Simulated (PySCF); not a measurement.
**Geometry relaxation of GeH₄S (part 1 of 2)**

- system: GeH₄S
- method: RKS PBE0-D4/def2-TZVP, density fitting (PySCF 2.14.0)

The geometry is a transition state displaced along its imaginary mode. The reaction was set up to form S2–H3 and to break Ge1–S2 and Ge1–H3 (atoms counted from 1 in the order of the input); sticks are drawn by distance alone.

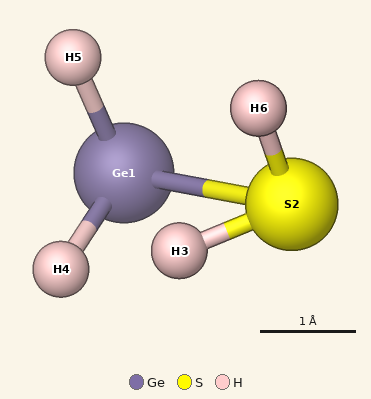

**Figure 1.** The structure as given in the input (ball-and-stick view, seen at a tilt; atoms are numbered from 1 in the order of the input). Sticks mark near contacts.

The input
```python
import json, numpy as np
from pyscf import gto, scf, dft, mp, cc
EV, BOHR = 27.211386245988, 0.529177210903
mol = gto.M(atom="""
Ge -1.231587 0.560307 -0.469714
S 1.249059 0.708851 0.148887
H 0.679870 -0.198504 -0.554064
H -0.526788 -0.682167 -1.216206
H -1.394439 -0.357692 0.823950
H 1.223785 -0.030696 1.267047
""", basis="def2-tzvp", charge=0, spin=0, max_memory=7225, verbose=0)
def mean_field(mol, dm=None):
    mf = dft.RKS(mol, xc="pbe0").density_fit()
    mf.conv_tol = 1e-9; mf.grids.level = 4
    mf.kernel(dm0=dm)
    if not mf.converged: mf = mf.newton().run(mf.mo_coeff, mf.mo_occ)
    assert mf.converged
    return mf
def d4(mol):
    from pyscf.dispersion.dftd4 import DFTD4Dispersion
    real = gto.M(atom=[(mol.atom_pure_symbol(i), mol.atom_coord(i)) for i in range(6)], unit='B', charge=mol.charge, spin=None, basis='def2-svp', verbose=0)
    r = DFTD4Dispersion(real, xc="pbe0", atm=True).get_dispersion(grad=True); return r["energy"], r["gradient"]
def energy_and_gradient(mol, dm=None):
    mf = mean_field(mol, dm); e, g = d4(mol)
    return mf, (mf.e_tot + e) * EV, (mf.nuc_grad_method().kernel()[:6] + g) * EV / BOHR
out = {}
# rational-function steps on a BFGS-updated Hessian; the first Hessian (eV/A^2) comes from GFN2-xTB
H = np.load("h0.npy"); x = mol.atom_coords(unit="A").ravel(); dm = old = None; trust = 0.2; steps = []
for it in range(90):
    mol.set_geom_(x.reshape(-1, 3), unit="A"); mf, e, g = energy_and_gradient(mol, dm); g = g.ravel(); dm = mf.make_rdm1()
    print(f"relax step {it + 1}: E = {e:.6f} eV, largest force component {abs(g).max():.4f} eV/A", flush=True); steps.append([e, x.reshape(-1, 3).tolist(), (-g).reshape(-1, 3).tolist()])
    if abs(g).max() < 0.008: out['converged'] = True; break
    if old is not None:
        s, z = x - old[0], g - old[1]
        if s @ z > 1e-8: H = H + np.outer(z, z) / (s @ z) - np.outer(H @ s, H @ s) / (s @ H @ s)
        trust = max(0.03, trust / 2) if e > old[2] + 1e-4 else min(0.35, trust * 1.3)
    w, V = np.linalg.eigh(H); w = np.maximum(abs(w), 0.08); f = V.T @ g; M = np.diag(np.append(w, 0.0)); M[-1, :-1] = M[:-1, -1] = f
    dx = V @ (-f / (w - np.linalg.eigvalsh(M)[0])); big = np.linalg.norm(dx.reshape(-1, 3), axis=1).max(); dx *= min(1, trust / big)
    old = (x, g, e); x = x + dx
out.update(energy=e, forces=steps[-1][2], positions=steps[-1][1], steps=steps)
out['s2'] = mf.spin_square()[0]; out['nelec'] = mol.nelec
print(f"Total energy {out['energy']:.6f} eV, <S^2> {out['s2']:.4f}")
json.dump(out, open("out.json", "w"), default=float)
```

Run on 4 threads of Intel Xeon, 63 GiB of memory available, shared host.

Run as:
```bash
OMP_NUM_THREADS=4 python run.py
```

What the program printed
```
relax step 1: E = -67406.612563 eV, largest force component 2.4457 eV/A
relax step 2: E = -67406.867200 eV, largest force component 0.5201 eV/A
relax step 3: E = -67406.951390 eV, largest force component 0.2961 eV/A
relax step 4: E = -67406.994356 eV, largest force component 0.5109 eV/A
relax step 5: E = -67407.031506 eV, largest force component 0.7993 eV/A
relax step 6: E = -67406.986572 eV, largest force component 1.2724 eV/A
relax step 7: E = -67406.964807 eV, largest force component 1.3058 eV/A
relax step 8: E = -67407.013438 eV, largest force component 1.3368 eV/A
relax step 9: E = -67407.060342 eV, largest force component 0.4107 eV/A
relax step 10: E = -67407.072709 eV, largest force component 0.2552 eV/A
relax step 11: E = -67407.079334 eV, largest force component 0.2014 eV/A
relax step 12: E = -67407.086966 eV, largest force component 0.2135 eV/A
relax step 13: E = -67407.088795 eV, largest force component 0.5582 eV/A
relax step 14: E = -67407.098120 eV, largest force component 0.4374 eV/A
relax step 15: E = -67407.095085 eV, largest force component 0.3176 eV/A
relax step 16: E = -67407.113669 eV, largest force component 0.1308 eV/A
relax step 17: E = -67407.070562 eV, largest force component 1.2480 eV/A
relax step 18: E = -67407.124177 eV, largest force component 0.3433 eV/A
relax step 19: E = -67407.131430 eV, largest force component 0.2473 eV/A
relax step 20: E = -67407.143243 eV, largest force component 0.2136 eV/A
relax step 21: E = -67407.156938 eV, largest force component 0.2228 eV/A
relax step 22: E = -67407.105877 eV, largest force component 1.0408 eV/A
relax step 23: E = -67407.166761 eV, largest force component 0.1789 eV/A
relax step 24: E = -67407.161298 eV, largest force component 0.3445 eV/A
relax step 25: E = -67407.170255 eV, largest force component 0.0471 eV/A
relax step 26: E = -67407.171552 eV, largest force component 0.0861 eV/A
relax step 27: E = -67407.172944 eV, largest force component 0.1443 eV/A
relax step 28: E = -67407.173689 eV, largest force component 0.0483 eV/A
relax step 29: E = -67407.173879 eV, largest force component 0.0140 eV/A
relax step 30: E = -67407.173946 eV, largest force component 0.0086 eV/A
relax step 31: E = -67407.173964 eV, largest force component 0.0120 eV/A
relax step 32: E = -67407.173981 eV, largest force component 0.0028 eV/A
```

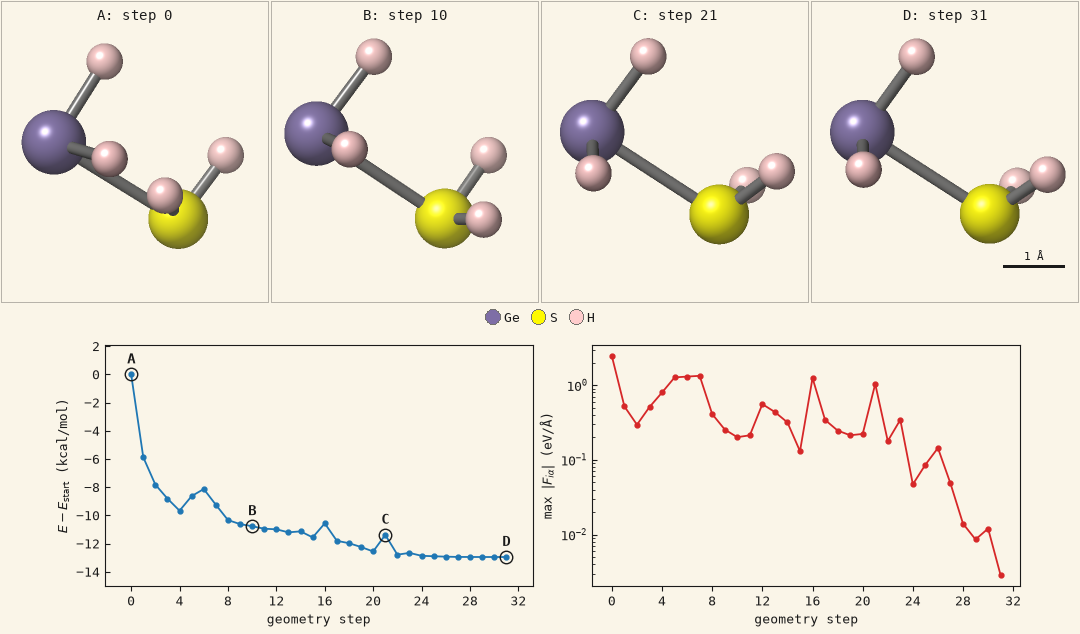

**Figure 2.** Frames of the relaxation (ball-and-stick view, seen at a tilt) above the curves, on which the letters mark them (the first geometry is step 0 here and step 1 in the log).

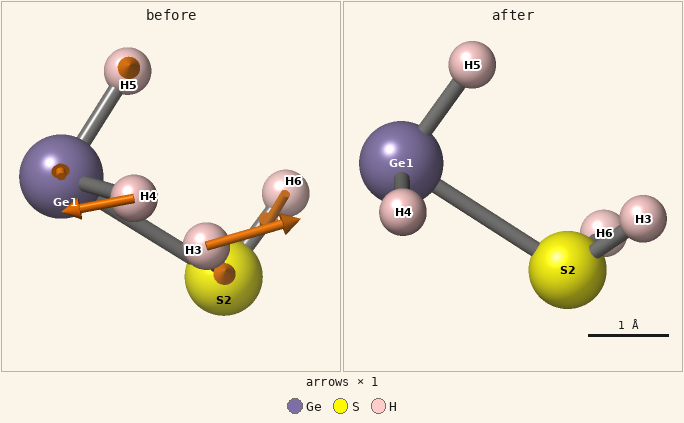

**Figure 3.** Before (left) and after (right) the relaxation, at one scale (ball-and-stick view, seen at a tilt). The orange arrows give the displacements, at true length. H3 moves most after the best rigid fit: 1.25 Å. Largest moves by element: H 1.25 Å, S 0.40 Å, Ge 0.27 Å. Among the contacts that change: S2–H3 1.281 → 1.345 Å, Ge1–S2 2.561 → 2.510 Å, Ge1–H4 1.612 → 1.594 Å. Among the angles that change: Ge1–S2–H3 52.8° → 106.3°, S2–Ge1–H4 74.5° → 83.0°, H4–Ge1–H5 88.7° → 92.4°. Over 31 geometry steps the energy falls by 12.9 kcal/mol. The largest force component goes from 2.4 to 0.0028 eV/Å. (Atoms are counted from 1 in the order of the input.)

```
Total energy -67407.173981 eV, <S^2> 0.0000
```

Trajectory as extended XYZ (Å, eV, eV/Å), 32 frames, from step=1 to step=32
```
6
Properties=species:S:1:pos:R:3:forces:R:3 step=1 energy=-67406.61256
Ge   -1.2316    0.5603   -0.4697   -0.5604   0.1312   0.0457
S     1.2491    0.7089    0.1489    1.6487   2.4457   1.8455
H     0.6799   -0.1985   -0.5541   -0.4950  -2.3540  -1.5393
H    -0.5268   -0.6822   -1.2162   -0.5443  -0.2294  -0.3500
H    -1.3944   -0.3577    0.8239   -0.0477   0.0307  -0.0075
H     1.2238   -0.0307    1.2670   -0.0013  -0.0241   0.0056
6
Properties=species:S:1:pos:R:3:forces:R:3 step=2 energy=-67406.86720
Ge   -1.2599    0.5745   -0.4488   -0.3043   0.0062   0.0037
S     1.1972    0.7529    0.1762    0.5201   0.3026   0.3219
H     0.8416   -0.3056   -0.6029    0.2382  -0.1335  -0.0704
H    -0.5929   -0.6552   -1.2402   -0.3781  -0.2143  -0.2842
H    -1.4117   -0.3535    0.8367   -0.0753  -0.0004   0.0137
H     1.2256   -0.0130    1.2789   -0.0008   0.0395   0.0154
6
Properties=species:S:1:pos:R:3:forces:R:3 step=3 energy=-67406.95139
Ge   -1.2967    0.5595   -0.4533   -0.0173   0.0285   0.0019
S     1.2781    0.7700    0.2156   -0.1634  -0.1417  -0.2596
H     0.9476   -0.2763   -0.6130    0.2953   0.1818   0.2961
H    -0.6977   -0.6829   -1.2948   -0.1285   0.0026  -0.0453
H    -1.4587   -0.3782    0.8280    0.0166   0.0003   0.0068
H     1.2266    0.0082    1.3177   -0.0028  -0.0715   0.0000
6
Properties=species:S:1:pos:R:3:forces:R:3 step=4 energy=-67406.99436
Ge   -1.3148    0.6536   -0.3535    0.0269  -0.1777  -0.1447
S     1.3006    0.7098    0.1468   -0.1839  -0.5109  -0.2116
H     1.0412   -0.3822   -0.6327    0.2483   0.3475   0.1664
H    -0.9144   -0.6038   -1.3203   -0.1002   0.2429   0.2163
H    -1.4381   -0.3164    0.9112    0.0181  -0.0032  -0.0319
H     1.3235   -0.0610    1.2492   -0.0091   0.1013   0.0055
6
Properties=species:S:1:pos:R:3:forces:R:3 step=5 energy=-67407.03151
Ge   -1.2917    0.7564   -0.3538   -0.0051  -0.0838  -0.1725
S     1.3435    0.5866    0.0709   -0.2450  -0.7993  -0.3695
H     1.2513   -0.5862   -0.6463    0.1660   0.6737   0.5224
H    -1.1309   -0.5672   -1.2819    0.0533   0.2227   0.1762
H    -1.4566   -0.1474    0.9484    0.0269  -0.0411   0.0515
H     1.2821   -0.0429    1.2637    0.0039   0.0277  -0.2079
6
Properties=species:S:1:pos:R:3:forces:R:3 step=6 energy=-67406.98657
Ge   -1.2928    0.9078   -0.2561    0.2242  -0.4156  -0.2620
S     1.4459    0.4264    0.0245   -0.2101   1.2724   0.6818
H     1.2776   -0.6489   -0.6767   -0.1218  -1.2568  -0.7260
H    -1.3243   -0.3843   -1.2770    0.1150   0.4263   0.3123
H    -1.4324   -0.0831    0.9898    0.0049   0.0077   0.0407
H     1.3241   -0.2185    1.1962   -0.0120  -0.0340  -0.0466
6
Properties=species:S:1:pos:R:3:forces:R:3 step=7 energy=-67406.96481
Ge   -1.3614    0.8023   -0.2944    0.0925   1.1286   1.3058
S     1.3218    0.5370    0.0793   -0.1997   0.1015  -0.4851
H     1.3375   -0.5883   -0.6485    0.0684   0.0384  -0.2102
H    -1.2039   -0.3322   -1.2609    0.2067  -1.2461  -1.0648
H    -1.4226   -0.2198    0.9452   -0.0897   0.0822  -0.1055
H     1.3269   -0.1993    1.1804   -0.0782  -0.1046   0.5598
6
Properties=species:S:1:pos:R:3:forces:R:3 step=8 energy=-67407.01344
Ge   -1.3032    0.8344   -0.2375   -0.0154  -0.0973   0.0300
S     1.2700    0.5421    0.0856    0.1517  -1.2724  -1.1621
H     1.3677   -0.6203   -0.7121   -0.0594   1.3368   0.8570
H    -1.1838   -0.3578   -1.3101   -0.0021   0.0812   0.1112
H    -1.4292   -0.2055    0.9767   -0.0344   0.0219  -0.0904
H     1.2770   -0.1933    1.1984   -0.0405  -0.0703   0.2544
6
Properties=species:S:1:pos:R:3:forces:R:3 step=9 energy=-67407.06034
Ge   -1.2773    0.8198   -0.2460   -0.0268  -0.1370  -0.2463
S     1.3284    0.5285    0.0283   -0.1346  -0.4107  -0.0520
H     1.2571   -0.6226   -0.6856    0.1114   0.2789   0.2595
H    -1.1525   -0.4213   -1.2906   -0.0268   0.2519   0.2162
H    -1.4261   -0.1888    0.9818    0.0414  -0.0467   0.0197
H     1.2687   -0.1159    1.2134    0.0355   0.0636  -0.1969
6
Properties=species:S:1:pos:R:3:forces:R:3 step=10 energy=-67407.07271
Ge   -1.2997    0.8661   -0.1936    0.1154  -0.2552   0.0375
S     1.3330    0.4933    0.0515   -0.1517   0.1096  -0.0671
H     1.3046   -0.6178   -0.6943    0.0516  -0.0930  -0.0360
H    -1.2089   -0.2877   -1.3193    0.0021   0.1494   0.1175
H    -1.4103   -0.2519    0.9621   -0.0118   0.1090  -0.1140
H     1.2795   -0.2028    1.1953   -0.0056  -0.0197   0.0622
```

Run time: the PBE0-D4/def2-TZVP run behind this (6 atoms in its input) needed 2 min of wall time on 4 threads of Intel Xeon Platinum 8488C. The machine was shared with other jobs.
